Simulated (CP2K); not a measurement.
# HNO3 (nitric acid): PBE/def2-SVPD

Aim: the vertical ionisation energy of HNO3 (nitric acid) at PBE/def2-SVPD, from 2 runs. 

Program for the calculation: CP2K 2026.2.

2 further runs of the same task are left out: 1 that didn't finish, 1 set aside as unsound or not needed.

## (1) Starting point

HNO3: 5 atoms, total charge 0, spin state singlet. As SMILES, `O=[N+]([O-])O`. The shape is that of a PBE0-D4/def2-TZVP optimisation. This is one conformer, not always the lowest.

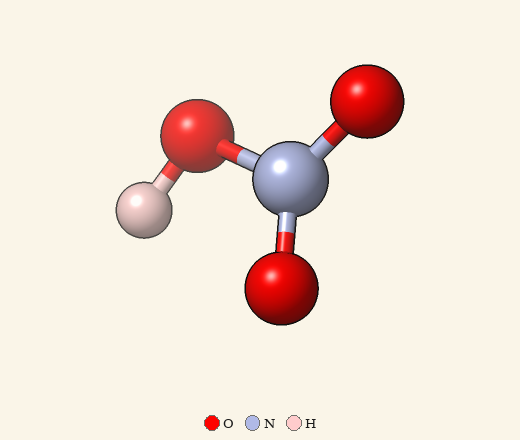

The structure, seen from a chosen angle (oxygen red, nitrogen light blue, hydrogen pink).

## (2) The energy at PBE/def2-SVPD

The input, calc.inp:

```
&FORCE_EVAL
  METHOD QUICKSTEP
  &DFT
    BASIS_SET_FILE_NAME ./def2_svpd.basis
    POTENTIAL_FILE_NAME POTENTIAL
    &QS
      METHOD GAPW
      EPS_DEFAULT 1.0E-10
    &END QS
    &MGRID
      CUTOFF 280
      REL_CUTOFF 50
      NGRIDS 4
    &END MGRID
    &POISSON
      PERIODIC NONE
      POISSON_SOLVER MULTIPOLE
    &END POISSON
    &SCF
      SCF_GUESS ATOMIC
      EPS_SCF 1.0E-07
      MAX_SCF 150
      ADDED_MOS 10
      &DIAGONALIZATION
        ALGORITHM STANDARD
      &END DIAGONALIZATION
      &MIXING
        METHOD PULAY_MIXING
        ALPHA 0.2
        NBUFFER 8
      &END MIXING
    &END SCF
    &XC
      &XC_FUNCTIONAL
        &GGA_X_PBE
        &END GGA_X_PBE
        &GGA_C_PBE
        &END GGA_C_PBE
      &END XC_FUNCTIONAL
    &END XC
    &PRINT
      &MOMENTS
        PERIODIC F
        REFERENCE COM
        MAX_MOMENT 1
      &END MOMENTS
      &MO ON
        ENERGIES T
        OCCUPATION_NUMBERS T
        NDIGITS 6
        &EACH
          QS_SCF 0
        &END EACH
        ADD_LAST NUMERIC
      &END MO
      &LOWDIN ON
      &END LOWDIN
      &HIRSHFELD OFF
      &END HIRSHFELD
    &END PRINT
  &END DFT
  &SUBSYS
    &CELL
      ABC 10.8 10.7 10.1
      PERIODIC NONE
    &END CELL
    &COORD
      UNIT bohr
      O      2.4904134    -0.5967755     1.4106806
      N      0.4782708    -0.5286131     0.4274372
      O     -1.1271082    -2.1239766     0.2673018
      O     -0.0832991     1.7630200    -0.7066820
      H     -1.7582768     1.4863452    -1.3987186
    &END COORD
    &TOPOLOGY
      &CENTER_COORDINATES
      &END CENTER_COORDINATES
    &END TOPOLOGY
    &KIND O
      BASIS_SET def2-SVPD
      POTENTIAL ALL
      LEBEDEV_GRID 194
      RADIAL_GRID 100
    &END KIND
    &KIND N
      BASIS_SET def2-SVPD
      POTENTIAL ALL
      LEBEDEV_GRID 194
      RADIAL_GRID 100
    &END KIND
    &KIND H
      BASIS_SET def2-SVPD
      POTENTIAL ALL
      LEBEDEV_GRID 194
      RADIAL_GRID 100
    &END KIND
  &END SUBSYS
&END FORCE_EVAL
&GLOBAL
  PROJECT_NAME calc
  RUN_TYPE ENERGY
  PRINT_LEVEL MEDIUM
&END GLOBAL
```

On the command line:

```sh
$ OMP_NUM_THREADS=1 cp2k.psmp -i calc.inp -o calc.out
```

What it wrote:

```text
CP2K| version string:                                       CP2K version 2026.2
[...]
 GLOBAL| Method name                                                        CP2K
[...]
 GLOBAL| Run type                                                         ENERGY
[...]
 DFT| Spin restricted Kohn-Sham (RKS) calculation                            RKS
 DFT| Multiplicity                                                             1
[...]
 DFT| Charge                                                                   0
[...]
 FUNCTIONAL| GGA_X_PBE:
[...]
 FUNCTIONAL| GGA_C_PBE:
[...]
 QS| Method:                                                                GAPW
[...]
 QS| Density cutoff [a.u.]:                                                140.0
[...]
 QS| Relative density cutoff [a.u.]:                                        25.0
[...]
                             - Atoms:                                          5
[...]
                             - Spherical basis functions:                     97
[...]
 Number of electrons:                                                         32
[...]
     1 NoMix/Diag. 0.20E+00    0.9     0.42698481      -281.4078757432 -2.81E+02
[...]
    23 Pulay/Diag. 0.20E+00    1.0     0.00000010      -280.4442923537 -8.15E-08
  *** SCF run converged in    23 steps ***
[...]
  Overlap energy of the core charge distribution:               0.00000019862794
  Self energy of the core charge distribution:               -267.94041138565962
  Core Hamiltonian energy:                                    -26.00322418712282
  Hartree energy:                                              79.55053638182072
  Exchange-correlation energy:                                -13.58774605621810
[...]
                     Mulliken Population Analysis
 #  Atom  Element  Kind  Atomic population                           Net charge
       1     O        1          8.253055                             -0.253055
       2     N        2          6.536948                              0.463052
       3     O        1          8.270525                             -0.270525
       4     O        1          8.180989                             -0.180989
       5     H        3          0.758483                              0.241517
 # Total charge                             32.000000                  0.000000
[...]
  Dipole moment [Debye]
    X= -0.1652935E+01 Y=  0.1073698E+01 Z= -0.1194004E+01  Total=      2.3044886
 ENERGY| Total FORCE_EVAL ( QS ) energy [hartree]           -280.444292353666924
[...]
```

Run time: 23 s. Hardware: 1 thread of Arm Neoverse V2, shared host; peak memory 1 GiB.

## (3) The doublet cation

The input, calc.inp:

```
&GLOBAL
  PROJECT_NAME calc
  RUN_TYPE ENERGY
  PRINT_LEVEL MEDIUM
&END GLOBAL

&FORCE_EVAL
  METHOD QUICKSTEP
  &DFT
    BASIS_SET_FILE_NAME ./def2_svpd.basis
    POTENTIAL_FILE_NAME POTENTIAL
    CHARGE 1
    MULTIPLICITY 2
    SPIN_POLARIZED T
    &QS
      METHOD GAPW
      EPS_DEFAULT 1.0E-10
    &END QS
    &MGRID
      CUTOFF 280
      REL_CUTOFF 50
      NGRIDS 4
    &END MGRID
    &POISSON
      PERIODIC NONE
      POISSON_SOLVER MULTIPOLE
    &END POISSON
    &SCF
      SCF_GUESS ATOMIC
      EPS_SCF 1.0E-06
      MAX_SCF 40
      &OT
        MINIMIZER DIIS
        PRECONDITIONER FULL_ALL
      &END OT
      &OUTER_SCF
        EPS_SCF 1.0E-06
        MAX_SCF 8
      &END OUTER_SCF
    &END SCF
    &XC
      &XC_FUNCTIONAL
        &GGA_X_PBE
        &END GGA_X_PBE
        &GGA_C_PBE
        &END GGA_C_PBE
      &END XC_FUNCTIONAL
    &END XC
    &PRINT
      &MOMENTS
        PERIODIC F
        REFERENCE COM
        MAX_MOMENT 1
      &END MOMENTS
      &MO_CUBES
        NLUMO 1
        NHOMO -1
        WRITE_CUBE F
      &END MO_CUBES
      &LOWDIN ON
      &END LOWDIN
      &HIRSHFELD OFF
      &END HIRSHFELD
    &END PRINT
  &END DFT
  &SUBSYS
    &CELL
      ABC 10.8 10.7 10.1
      PERIODIC NONE
    &END CELL
    &COORD
      O      1.317870    -0.315800     0.746500
      N      0.253090    -0.279730     0.226190
      O     -0.596440    -1.123960     0.141450
      O     -0.044080     0.932950    -0.373960
      H     -0.930440     0.786540    -0.740170
    &END COORD
    &TOPOLOGY
      &CENTER_COORDINATES
      &END CENTER_COORDINATES
    &END TOPOLOGY
    &KIND O
      BASIS_SET def2-SVPD
      POTENTIAL ALL
      LEBEDEV_GRID 194
      RADIAL_GRID 100
    &END KIND
    &KIND N
      BASIS_SET def2-SVPD
      POTENTIAL ALL
      LEBEDEV_GRID 194
      RADIAL_GRID 100
    &END KIND
    &KIND H
      BASIS_SET def2-SVPD
      POTENTIAL ALL
      LEBEDEV_GRID 194
      RADIAL_GRID 100
    &END KIND
  &END SUBSYS
&END FORCE_EVAL
```

On the command line:

```sh
$ OMP_NUM_THREADS=1 cp2k.psmp -i calc.inp > calc.out 2>&1
```

What it wrote:

```text
CP2K| version string:                                       CP2K version 2026.2
[...]
 GLOBAL| Method name                                                        CP2K
[...]
 GLOBAL| Run type                                                         ENERGY
[...]
 DFT| Spin unrestricted (spin-polarized) Kohn-Sham calculation               UKS
 DFT| Multiplicity                                                             2
[...]
 DFT| Charge                                                                   1
[...]
 FUNCTIONAL| GGA_X_PBE:
[...]
 FUNCTIONAL| GGA_C_PBE:
[...]
 QS| Method:                                                                GAPW
[...]
 QS| Density cutoff [a.u.]:                                                140.0
[...]
 QS| Relative density cutoff [a.u.]:                                        25.0
[...]
                             - Atoms:                                          5
[...]
                             - Spherical basis functions:                     97
[...]
 Number of electrons:                                                         16
[...]
     1 OT DIIS     0.15E+00    1.7     0.17871304      -262.2181914061 -2.62E+02
[...]
    17 OT DIIS     0.15E+00    1.7     0.00000096      -280.0006875753 -2.82E-08
  *** SCF run converged in    17 steps ***
[...]
  Overlap energy of the core charge distribution:               0.00000019862795
  Self energy of the core charge distribution:               -267.94041138565962
  Core Hamiltonian energy:                                    -26.59336872457865
  Hartree energy:                                              80.21259097182532
  Exchange-correlation energy:                                -13.18826098742681
[...]
                     Mulliken Population Analysis
 #  Atom  Element  Kind  Atomic population (alpha,beta) Net charge  Spin moment
       1     O        1         4.210728     3.749587     0.039685     0.461142
       2     N        2         3.130251     3.221000     0.648748    -0.090749
       3     O        1         4.255034     3.699728     0.045237     0.555306
       4     O        1         4.058937     3.997371    -0.056308     0.061567
       5     H        3         0.345049     0.332314     0.322637     0.012735
 # Total charge and spin       16.000000    15.000000     1.000000     1.000000
[...]
  Dipole moment [Debye]
    X= -0.1785634E+01 Y=  0.5225147E+00 Z= -0.1047920E+01  Total=      2.1353331
[...]
 HOMO - LUMO gap [eV] :    0.778043
 ENERGY| Total FORCE_EVAL ( QS ) energy [hartree]           -280.000687575341885
[...]
```

It took 2.8 min on 1 thread of Arm Neoverse V2, shared host; peak memory 0.81 GiB.

## (4) Results

Level: PBE/def2-SVPD.

| quantity | value |
| --- | --- |
| singlet HNO3: total energy | -280.44429 Eh |
| singlet HNO3: dipole moment | 2.30 D |
| singlet HNO3: HOMO energy | -7.78 eV |
| singlet HNO3: LUMO energy | -3.22 eV |
| singlet HNO3: HOMO–LUMO gap | 4.56 eV |
| doublet cation: total energy | -280.00069 Eh |
| doublet cation: HOMO energy (highest over α and β) | -17.16 eV |
| doublet cation: LUMO energy (lowest over α and β) | -16.38 eV |
| doublet cation: ⟨S²⟩ | 0.754 |
| vertical ionisation energy (to the doublet cation) | 12.071 eV |

**Reading.** The vertical ionisation energy comes to 12.07 eV (278 kcal/mol). −ε(HOMO) before ionisation, 7.78 eV, is 4.29 eV below this ionisation energy.
